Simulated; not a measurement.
Run report: HfNH4Cl3O, molecular dynamics (part 1 of 5)

HfNH4Cl3O, computed with RKS PBE0/def2-SVP.

It belongs to a series of runs on one base structure; here: dynamics from the highest image of the converged band. Figures and captions count atoms from 1; the log counts them from 0 in places.

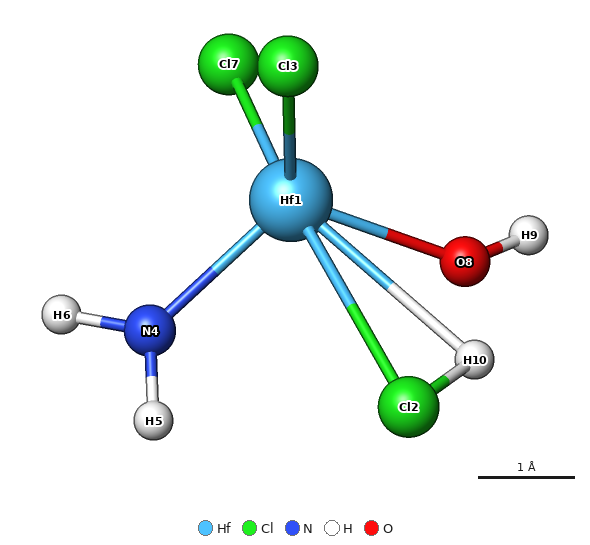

**Figure 1.** The starting structure (ball-and-stick view, seen at a tilt; atoms are numbered from 1 in the order of the input). Sticks mark near contacts. Bond lengths as drawn: Cl–H 1.37 Å, Cl–Hf 2.35 to 2.96 Å, Hf–N 2.01 Å, Hf–O 2.01 Å, H–Hf 2.60 Å, H–N 1.02 Å and H–O 0.96 Å.

## The input
```yaml
crystal:
  periodic: [false, false, false]
  atoms:
    - { symbol: Hf, position_ang: [0.321607, -0.321654, -0.42071] }
    - { symbol: Cl, position_ang: [0.835529, 0.538274, 2.369281] }
    - { symbol: Cl, position_ang: [2.48436, 0.420803, -1.034551] }
    - { symbol: "N", position_ang: [-1.021442, 1.159965, -0.242151] }
    - { symbol: H, position_ang: [-1.227476, 1.690439, 0.600836] }
    - { symbol: H, position_ang: [-1.587696, 1.512974, -1.011982] }
    - { symbol: Cl, position_ang: [-0.475782, -1.428374, -2.335094] }
    - { symbol: O, position_ang: [0.249549, -1.757544, 0.989867] }
    - { symbol: H, position_ang: [0.18459, -2.717164, 1.006077] }
    - { symbol: H, position_ang: [0.576462, -0.780516, 2.121127] }
basis:
  gaussian: { orbitals: def2-SVP }
hamiltonian:
  xc: pbe0
md:
  timestep: 0.5
  n_steps: 200
  ensemble: nve
  temperature: 300.0
  initial_velocities: maxwell_boltzmann
  seed: 7554
```

Launched with:
```bash
dft run input.yaml --threads 4 --pin off --max-ram 5120MiB --backend cpu --events-out ev --progress --plain --runs-dir out
```

## What the program printed
```
Engine: dft, aarch64-unknown-linux-gnu
Functional definition: PBE0
  parameter a = 0.25
  parameter kappa = 0.804
  parameter beta = 0.06672455060314922
  exchange = (1 - a)*pbe_x(kappa = kappa, mu = beta*pi^2/3) + a*exact_x
  correlation = pbe_c(beta = beta)
1380 factors; integrals over basis functions are off by at most 2.5e-4 eV
mean field evaluation 1: about -42443.2105 eV, gradient 7.3e1 eV
mean field evaluation 2: about -42406.6064 eV, gradient 1.4e2 eV
mean field evaluation 4: about -42453.3550 eV, gradient 6.5e0 eV
mean field evaluation 8: about -42453.5147 eV, gradient 4.7e-1 eV
mean field evaluation 16: about -42453.5152 eV, gradient 7.2e-5 eV
mean field -42453.51521985 eV, -1560.1379083034 hartree, gradient 7.1e-5 eV, S^2 0.000000; 0 other end points of the search recorded, 0 dependent functions left out
the calculation of the forces begins
reference -42453.51528143 eV, -1560.1379105662 hartree; 41, 41 occupied and 93, 93 virtual orbitals, 1380 factors
md step     0: t =     0.00 fs  T =   300.0 K  F+E_penalty+E_count = -42453.51521985 eV  E_kin = 0.310224 eV  conserved = -42453.20499585 eV  (29 SCF iters)
these checks for a lower state are left out or cut short: starts, cluster_reference, orbital_swaps, neighbouring_geometries, increment
1380 factors; integrals over basis functions are off by at most 2.8e-4 eV
mean field -42453.51097067 eV, -1560.1377521490 hartree, gradient 1.4e-5 eV, S^2 0.000000; 0 other end points of the search recorded, 0 dependent functions left out
the calculation of the forces begins
reference -42453.51103225 eV, -1560.1377544118 hartree; 41, 41 occupied and 93, 93 virtual orbitals, 1380 factors
md step     1: t =     0.50 fs  T =   296.0 K  F+E_penalty+E_count = -42453.51097067 eV  E_kin = 0.306105 eV  conserved = -42453.20486581 eV  (32 SCF iters)
[... from here on the SCF iterations and repeated set-up lines of each step are left out, up to the last step ...]
md step     2: t =     1.00 fs  T =   285.7 K  F+E_penalty+E_count = -42453.49999355 eV  E_kin = 0.295401 eV  conserved = -42453.20459271 eV  (33 SCF iters)
md step     3: t =     1.50 fs  T =   272.8 K  F+E_penalty+E_count = -42453.48642515 eV  E_kin = 0.282119 eV  conserved = -42453.20430601 eV  (33 SCF iters)
md step     4: t =     2.00 fs  T =   261.6 K  F+E_penalty+E_count = -42453.47464852 eV  E_kin = 0.270514 eV  conserved = -42453.20413446 eV  (33 SCF iters)
md step     5: t =     2.50 fs  T =   254.5 K  F+E_penalty+E_count = -42453.46730005 eV  E_kin = 0.263153 eV  conserved = -42453.20414742 eV  (33 SCF iters)
md step     6: t =     3.00 fs  T =   251.3 K  F+E_penalty+E_count = -42453.46419111 eV  E_kin = 0.259867 eV  conserved = -42453.20432438 eV  (33 SCF iters)
md step     7: t =     3.50 fs  T =   249.5 K  F+E_penalty+E_count = -42453.46261098 eV  E_kin = 0.258041 eV  conserved = -42453.20456958 eV  (33 SCF iters)
md step     8: t =     4.00 fs  T =   245.7 K  F+E_penalty+E_count = -42453.45880753 eV  E_kin = 0.254050 eV  conserved = -42453.20475712 eV  (33 SCF iters)
md step     9: t =     4.50 fs  T =   237.1 K  F+E_penalty+E_count = -42453.44993918 eV  E_kin = 0.245153 eV  conserved = -42453.20478635 eV  (34 SCF iters)
md step    10: t =     5.00 fs  T =   223.4 K  F+E_penalty+E_count = -42453.43563257 eV  E_kin = 0.231005 eV  conserved = -42453.20462790 eV  (34 SCF iters)
md step    11: t =     5.50 fs  T =   207.0 K  F+E_penalty+E_count = -42453.41841544 eV  E_kin = 0.214068 eV  conserved = -42453.20434725 eV  (33 SCF iters)
md step    12: t =     6.00 fs  T =   192.0 K  F+E_penalty+E_count = -42453.40266657 eV  E_kin = 0.198580 eV  conserved = -42453.20408661 eV  (33 SCF iters)
md step    13: t =     6.50 fs  T =   182.2 K  F+E_penalty+E_count = -42453.39241658 eV  E_kin = 0.188426 eV  conserved = -42453.20399045 eV  (33 SCF iters)
md step    14: t =     7.00 fs  T =   178.9 K  F+E_penalty+E_count = -42453.38915901 eV  E_kin = 0.185049 eV  conserved = -42453.20411043 eV  (33 SCF iters)
md step    15: t =     7.50 fs  T =   180.5 K  F+E_penalty+E_count = -42453.39106119 eV  E_kin = 0.186688 eV  conserved = -42453.20437277 eV  (33 SCF iters)
md step    16: t =     8.00 fs  T =   183.2 K  F+E_penalty+E_count = -42453.39407251 eV  E_kin = 0.189439 eV  conserved = -42453.20463319 eV  (34 SCF iters)
md step    17: t =     8.50 fs  T =   183.1 K  F+E_penalty+E_count = -42453.39412488 eV  E_kin = 0.189357 eV  conserved = -42453.20476799 eV  (30 SCF iters)
md step    18: t =     9.00 fs  T =   178.3 K  F+E_penalty+E_count = -42453.38906604 eV  E_kin = 0.184337 eV  conserved = -42453.20472907 eV  (34 SCF iters)
md step    19: t =     9.50 fs  T =   169.1 K  F+E_penalty+E_count = -42453.37945013 eV  E_kin = 0.174903 eV  conserved = -42453.20454715 eV  (34 SCF iters)
md step    20: t =    10.00 fs  T =   158.4 K  F+E_penalty+E_count = -42453.36808449 eV  E_kin = 0.163777 eV  conserved = -42453.20430716 eV  (34 SCF iters)
md step    21: t =    10.50 fs  T =   149.5 K  F+E_penalty+E_count = -42453.35869196 eV  E_kin = 0.154575 eV  conserved = -42453.20411674 eV  (34 SCF iters)
md step    22: t =    11.00 fs  T =   145.2 K  F+E_penalty+E_count = -42453.35421574 eV  E_kin = 0.150149 eV  conserved = -42453.20406674 eV  (35 SCF iters)
md step    23: t =    11.50 fs  T =   146.2 K  F+E_penalty+E_count = -42453.35541081 eV  E_kin = 0.151222 eV  conserved = -42453.20418835 eV  (34 SCF iters)
md step    24: t =    12.00 fs  T =   150.8 K  F+E_penalty+E_count = -42453.36038175 eV  E_kin = 0.155953 eV  conserved = -42453.20442877 eV  (34 SCF iters)
md step    25: t =    12.50 fs  T =   155.5 K  F+E_penalty+E_count = -42453.36541914 eV  E_kin = 0.160751 eV  conserved = -42453.20466801 eV  (34 SCF iters)
md step    26: t =    13.00 fs  T =   156.7 K  F+E_penalty+E_count = -42453.36685676 eV  E_kin = 0.162080 eV  conserved = -42453.20477669 eV  (34 SCF iters)
md step    27: t =    13.50 fs  T =   153.1 K  F+E_penalty+E_count = -42453.36305191 eV  E_kin = 0.158364 eV  conserved = -42453.20468821 eV  (34 SCF iters)
md step    28: t =    14.00 fs  T =   146.0 K  F+E_penalty+E_count = -42453.35538004 eV  E_kin = 0.150934 eV  conserved = -42453.20444652 eV  (34 SCF iters)
md step    29: t =    14.50 fs  T =   138.6 K  F+E_penalty+E_count = -42453.34754395 eV  E_kin = 0.143354 eV  conserved = -42453.20418949 eV  (34 SCF iters)
md step    30: t =    15.00 fs  T =   134.8 K  F+E_penalty+E_count = -42453.34347642 eV  E_kin = 0.139413 eV  conserved = -42453.20406351 eV  (35 SCF iters)
md step    31: t =    15.50 fs  T =   136.4 K  F+E_penalty+E_count = -42453.34512797 eV  E_kin = 0.141002 eV  conserved = -42453.20412554 eV  (34 SCF iters)
md step    32: t =    16.00 fs  T =   142.4 K  F+E_penalty+E_count = -42453.35158794 eV  E_kin = 0.147274 eV  conserved = -42453.20431432 eV  (34 SCF iters)
md step    33: t =    16.50 fs  T =   150.3 K  F+E_penalty+E_count = -42453.35996511 eV  E_kin = 0.155452 eV  conserved = -42453.20451312 eV  (34 SCF iters)
md step    34: t =    17.00 fs  T =   157.2 K  F+E_penalty+E_count = -42453.36715337 eV  E_kin = 0.162523 eV  conserved = -42453.20463085 eV  (34 SCF iters)
md step    35: t =    17.50 fs  T =   161.1 K  F+E_penalty+E_count = -42453.37126423 eV  E_kin = 0.166625 eV  conserved = -42453.20463897 eV  (30 SCF iters)
md step    36: t =    18.00 fs  T =   162.0 K  F+E_penalty+E_count = -42453.37213042 eV  E_kin = 0.167572 eV  conserved = -42453.20455793 eV  (33 SCF iters)
md step    37: t =    18.50 fs  T =   161.1 K  F+E_penalty+E_count = -42453.37102440 eV  E_kin = 0.166594 eV  conserved = -42453.20443059 eV  (33 SCF iters)
md step    38: t =    19.00 fs  T =   160.2 K  F+E_penalty+E_count = -42453.36997412 eV  E_kin = 0.165666 eV  conserved = -42453.20430806 eV  (33 SCF iters)
md step    39: t =    19.50 fs  T =   161.2 K  F+E_penalty+E_count = -42453.37092229 eV  E_kin = 0.166678 eV  conserved = -42453.20424402 eV  (34 SCF iters)
md step    40: t =    20.00 fs  T =   165.0 K  F+E_penalty+E_count = -42453.37486466 eV  E_kin = 0.170584 eV  conserved = -42453.20428043 eV  (34 SCF iters)
md step    41: t =    20.50 fs  T =   171.0 K  F+E_penalty+E_count = -42453.38121785 eV  E_kin = 0.176799 eV  conserved = -42453.20441920 eV  (34 SCF iters)
md step    42: t =    21.00 fs  T =   177.2 K  F+E_penalty+E_count = -42453.38783596 eV  E_kin = 0.183234 eV  conserved = -42453.20460148 eV  (34 SCF iters)
md step    43: t =    21.50 fs  T =   181.1 K  F+E_penalty+E_count = -42453.39194972 eV  E_kin = 0.187225 eV  conserved = -42453.20472510 eV  (34 SCF iters)
md step    44: t =    22.00 fs  T =   180.8 K  F+E_penalty+E_count = -42453.39171277 eV  E_kin = 0.187003 eV  conserved = -42453.20470950 eV  (34 SCF iters)
md step    45: t =    22.50 fs  T =   176.8 K  F+E_penalty+E_count = -42453.38738642 eV  E_kin = 0.182825 eV  conserved = -42453.20456177 eV  (34 SCF iters)
md step    46: t =    23.00 fs  T =   171.0 K  F+E_penalty+E_count = -42453.38120610 eV  E_kin = 0.176825 eV  conserved = -42453.20438086 eV  (34 SCF iters)
md step    47: t =    23.50 fs  T =   166.0 K  F+E_penalty+E_count = -42453.37590071 eV  E_kin = 0.171620 eV  conserved = -42453.20428083 eV  (33 SCF iters)
md step    48: t =    24.00 fs  T =   163.1 K  F+E_penalty+E_count = -42453.37298991 eV  E_kin = 0.168687 eV  conserved = -42453.20430245 eV  (33 SCF iters)
md step    49: t =    24.50 fs  T =   162.2 K  F+E_penalty+E_count = -42453.37216239 eV  E_kin = 0.167769 eV  conserved = -42453.20439367 eV  (33 SCF iters)
md step    50: t =    25.00 fs  T =   162.0 K  F+E_penalty+E_count = -42453.37201657 eV  E_kin = 0.167545 eV  conserved = -42453.20447182 eV  (33 SCF iters)
md step    51: t =    25.50 fs  T =   161.3 K  F+E_penalty+E_count = -42453.37129722 eV  E_kin = 0.166807 eV  conserved = -42453.20449039 eV  (33 SCF iters)
md step    52: t =    26.00 fs  T =   159.7 K  F+E_penalty+E_count = -42453.36963980 eV  E_kin = 0.165184 eV  conserved = -42453.20445534 eV  (33 SCF iters)
md step    53: t =    26.50 fs  T =   157.8 K  F+E_penalty+E_count = -42453.36753227 eV  E_kin = 0.163133 eV  conserved = -42453.20439951 eV  (30 SCF iters)
md step    54: t =    27.00 fs  T =   156.2 K  F+E_penalty+E_count = -42453.36583863 eV  E_kin = 0.161487 eV  conserved = -42453.20435203 eV  (33 SCF iters)
md step    55: t =    27.50 fs  T =   155.7 K  F+E_penalty+E_count = -42453.36533883 eV  E_kin = 0.161013 eV  conserved = -42453.20432579 eV  (34 SCF iters)
md step    56: t =    28.00 fs  T =   156.8 K  F+E_penalty+E_count = -42453.36649125 eV  E_kin = 0.162168 eV  conserved = -42453.20432343 eV  (34 SCF iters)
md step    57: t =    28.50 fs  T =   159.6 K  F+E_penalty+E_count = -42453.36935703 eV  E_kin = 0.165009 eV  conserved = -42453.20434773 eV  (34 SCF iters)
md step    58: t =    29.00 fs  T =   163.6 K  F+E_penalty+E_count = -42453.37355443 eV  E_kin = 0.169154 eV  conserved = -42453.20440077 eV  (34 SCF iters)
md step    59: t =    29.50 fs  T =   168.1 K  F+E_penalty+E_count = -42453.37825577 eV  E_kin = 0.173785 eV  conserved = -42453.20447098 eV  (34 SCF iters)
md step    60: t =    30.00 fs  T =   172.0 K  F+E_penalty+E_count = -42453.38239964 eV  E_kin = 0.177874 eV  conserved = -42453.20452521 eV  (33 SCF iters)
md step    61: t =    30.50 fs  T =   174.7 K  F+E_penalty+E_count = -42453.38519376 eV  E_kin = 0.180663 eV  conserved = -42453.20453043 eV  (33 SCF iters)
md step    62: t =    31.00 fs  T =   176.1 K  F+E_penalty+E_count = -42453.38658772 eV  E_kin = 0.182099 eV  conserved = -42453.20448921 eV  (33 SCF iters)
md step    63: t =    31.50 fs  T =   176.7 K  F+E_penalty+E_count = -42453.38719626 eV  E_kin = 0.182744 eV  conserved = -42453.20445194 eV  (33 SCF iters)
md step    64: t =    32.00 fs  T =   177.1 K  F+E_penalty+E_count = -42453.38756594 eV  E_kin = 0.183097 eV  conserved = -42453.20446914 eV  (33 SCF iters)
md step    65: t =    32.50 fs  T =   176.9 K  F+E_penalty+E_count = -42453.38744837 eV  E_kin = 0.182910 eV  conserved = -42453.20453820 eV  (33 SCF iters)
md step    66: t =    33.00 fs  T =   175.3 K  F+E_penalty+E_count = -42453.38584516 eV  E_kin = 0.181242 eV  conserved = -42453.20460320 eV  (33 SCF iters)
md step    67: t =    33.50 fs  T =   171.4 K  F+E_penalty+E_count = -42453.38182655 eV  E_kin = 0.177219 eV  conserved = -42453.20460736 eV  (33 SCF iters)
md step    68: t =    34.00 fs  T =   165.2 K  F+E_penalty+E_count = -42453.37537337 eV  E_kin = 0.170834 eV  conserved = -42453.20453966 eV  (33 SCF iters)
md step    69: t =    34.50 fs  T =   157.7 K  F+E_penalty+E_count = -42453.36755932 eV  E_kin = 0.163124 eV  conserved = -42453.20443556 eV  (33 SCF iters)
md step    70: t =    35.00 fs  T =   150.6 K  F+E_penalty+E_count = -42453.36002836 eV  E_kin = 0.155681 eV  conserved = -42453.20434729 eV  (34 SCF iters)
md step    71: t =    35.50 fs  T =   144.9 K  F+E_penalty+E_count = -42453.35419676 eV  E_kin = 0.149884 eV  conserved = -42453.20431304 eV  (31 SCF iters)
md step    72: t =    36.00 fs  T =   141.5 K  F+E_penalty+E_count = -42453.35065190 eV  E_kin = 0.146310 eV  conserved = -42453.20434183 eV  (34 SCF iters)
md step    73: t =    36.50 fs  T =   139.8 K  F+E_penalty+E_count = -42453.34900243 eV  E_kin = 0.144589 eV  conserved = -42453.20441306 eV  (34 SCF iters)
md step    74: t =    37.00 fs  T =   139.0 K  F+E_penalty+E_count = -42453.34819589 eV  E_kin = 0.143709 eV  conserved = -42453.20448685 eV  (33 SCF iters)
md step    75: t =    37.50 fs  T =   137.9 K  F+E_penalty+E_count = -42453.34714415 eV  E_kin = 0.142624 eV  conserved = -42453.20452035 eV  (33 SCF iters)
md step    76: t =    38.00 fs  T =   136.3 K  F+E_penalty+E_count = -42453.34539563 eV  E_kin = 0.140910 eV  conserved = -42453.20448566 eV  (33 SCF iters)
md step    77: t =    38.50 fs  T =   134.6 K  F+E_penalty+E_count = -42453.34356590 eV  E_kin = 0.139181 eV  conserved = -42453.20438471 eV  (33 SCF iters)
md step    78: t =    39.00 fs  T =   134.4 K  F+E_penalty+E_count = -42453.34328704 eV  E_kin = 0.139030 eV  conserved = -42453.20425727 eV  (33 SCF iters)
md step    79: t =    39.50 fs  T =   137.7 K  F+E_penalty+E_count = -42453.34656136 eV  E_kin = 0.142388 eV  conserved = -42453.20417378 eV  (33 SCF iters)
md step    80: t =    40.00 fs  T =   145.5 K  F+E_penalty+E_count = -42453.35465675 eV  E_kin = 0.150454 eV  conserved = -42453.20420316 eV  (33 SCF iters)
md step    81: t =    40.50 fs  T =   157.3 K  F+E_penalty+E_count = -42453.36706535 eV  E_kin = 0.162703 eV  conserved = -42453.20436223 eV  (33 SCF iters)
md step    82: t =    41.00 fs  T =   170.9 K  F+E_penalty+E_count = -42453.38128191 eV  E_kin = 0.176695 eV  conserved = -42453.20458737 eV  (33 SCF iters)
md step    83: t =    41.50 fs  T =   182.8 K  F+E_penalty+E_count = -42453.39378192 eV  E_kin = 0.189012 eV  conserved = -42453.20476962 eV  (33 SCF iters)
md step    84: t =    42.00 fs  T =   190.4 K  F+E_penalty+E_count = -42453.40167946 eV  E_kin = 0.196852 eV  conserved = -42453.20482715 eV  (34 SCF iters)
md step    85: t =    42.50 fs  T =   192.7 K  F+E_penalty+E_count = -42453.40399543 eV  E_kin = 0.199244 eV  conserved = -42453.20475132 eV  (33 SCF iters)
md step    86: t =    43.00 fs  T =   190.7 K  F+E_penalty+E_count = -42453.40182658 eV  E_kin = 0.197228 eV  conserved = -42453.20459831 eV  (33 SCF iters)
md step    87: t =    43.50 fs  T =   186.7 K  F+E_penalty+E_count = -42453.39751726 eV  E_kin = 0.193072 eV  conserved = -42453.20444534 eV  (34 SCF iters)
md step    88: t =    44.00 fs  T =   182.9 K  F+E_penalty+E_count = -42453.39345859 eV  E_kin = 0.189104 eV  conserved = -42453.20435413 eV  (32 SCF iters)
md step    89: t =    44.50 fs  T =   180.6 K  F+E_penalty+E_count = -42453.39110770 eV  E_kin = 0.186756 eV  conserved = -42453.20435134 eV  (33 SCF iters)
md step    90: t =    45.00 fs  T =   180.0 K  F+E_penalty+E_count = -42453.39055089 eV  E_kin = 0.186125 eV  conserved = -42453.20442572 eV  (31 SCF iters)
md step    91: t =    45.50 fs  T =   180.0 K  F+E_penalty+E_count = -42453.39067735 eV  E_kin = 0.186144 eV  conserved = -42453.20453337 eV  (34 SCF iters)
md step    92: t =    46.00 fs  T =   179.2 K  F+E_penalty+E_count = -42453.38987566 eV  E_kin = 0.185264 eV  conserved = -42453.20461175 eV  (33 SCF iters)
md step    93: t =    46.50 fs  T =   176.4 K  F+E_penalty+E_count = -42453.38702312 eV  E_kin = 0.182421 eV  conserved = -42453.20460260 eV  (33 SCF iters)
md step    94: t =    47.00 fs  T =   172.0 K  F+E_penalty+E_count = -42453.38237768 eV  E_kin = 0.177892 eV  conserved = -42453.20448576 eV  (33 SCF iters)
md step    95: t =    47.50 fs  T =   167.8 K  F+E_penalty+E_count = -42453.37785570 eV  E_kin = 0.173550 eV  conserved = -42453.20430570 eV  (33 SCF iters)
md step    96: t =    48.00 fs  T =   166.5 K  F+E_penalty+E_count = -42453.37630698 eV  E_kin = 0.172140 eV  conserved = -42453.20416671 eV  (33 SCF iters)
md step    97: t =    48.50 fs  T =   169.9 K  F+E_penalty+E_count = -42453.37991270 eV  E_kin = 0.175737 eV  conserved = -42453.20417570 eV  (34 SCF iters)
md step    98: t =    49.00 fs  T =   178.1 K  F+E_penalty+E_count = -42453.38858106 eV  E_kin = 0.184220 eV  conserved = -42453.20436144 eV  (34 SCF iters)
md step    99: t =    49.50 fs  T =   188.5 K  F+E_penalty+E_count = -42453.39954962 eV  E_kin = 0.194917 eV  conserved = -42453.20463216 eV  (34 SCF iters)
md step   100: t =    50.00 fs  T =   197.2 K  F+E_penalty+E_count = -42453.40877679 eV  E_kin = 0.203951 eV  conserved = -42453.20482592 eV  (34 SCF iters)
md step   101: t =    50.50 fs  T =   201.7 K  F+E_penalty+E_count = -42453.41337257 eV  E_kin = 0.208553 eV  conserved = -42453.20482000 eV  (34 SCF iters)
md step   102: t =    51.00 fs  T =   202.0 K  F+E_penalty+E_count = -42453.41345437 eV  E_kin = 0.208843 eV  conserved = -42453.20461169 eV  (34 SCF iters)
md step   103: t =    51.50 fs  T =   201.0 K  F+E_penalty+E_count = -42453.41220614 eV  E_kin = 0.207891 eV  conserved = -42453.20431545 eV  (34 SCF iters)
md step   104: t =    52.00 fs  T =   203.1 K  F+E_penalty+E_count = -42453.41415936 eV  E_kin = 0.210070 eV  conserved = -42453.20408970 eV  (34 SCF iters)
md step   105: t =    52.50 fs  T =   211.5 K  F+E_penalty+E_count = -42453.42278925 eV  E_kin = 0.218743 eV  conserved = -42453.20404672 eV  (34 SCF iters)
md step   106: t =    53.00 fs  T =   226.8 K  F+E_penalty+E_count = -42453.43877144 eV  E_kin = 0.234567 eV  conserved = -42453.20420411 eV  (34 SCF iters)
md step   107: t =    53.50 fs  T =   246.8 K  F+E_penalty+E_count = -42453.45966222 eV  E_kin = 0.255168 eV  conserved = -42453.20449382 eV  (34 SCF iters)
md step   108: t =    54.00 fs  T =   267.0 K  F+E_penalty+E_count = -42453.48090652 eV  E_kin = 0.276098 eV  conserved = -42453.20480809 eV  (34 SCF iters)
md step   109: t =    54.50 fs  T =   282.9 K  F+E_penalty+E_count = -42453.49752977 eV  E_kin = 0.292491 eV  conserved = -42453.20503832 eV  (31 SCF iters)
md step   110: t =    55.00 fs  T =   290.9 K  F+E_penalty+E_count = -42453.50587099 eV  E_kin = 0.300768 eV  conserved = -42453.20510273 eV  (32 SCF iters)
```

Run time: the PBE0/def2-SVP dynamics run behind this (10 atoms in its input) took 11 min of wall time on 4 threads of Arm Neoverse V2, with a peak memory of 0.38 GiB. The host was shared, and the program was a development build.
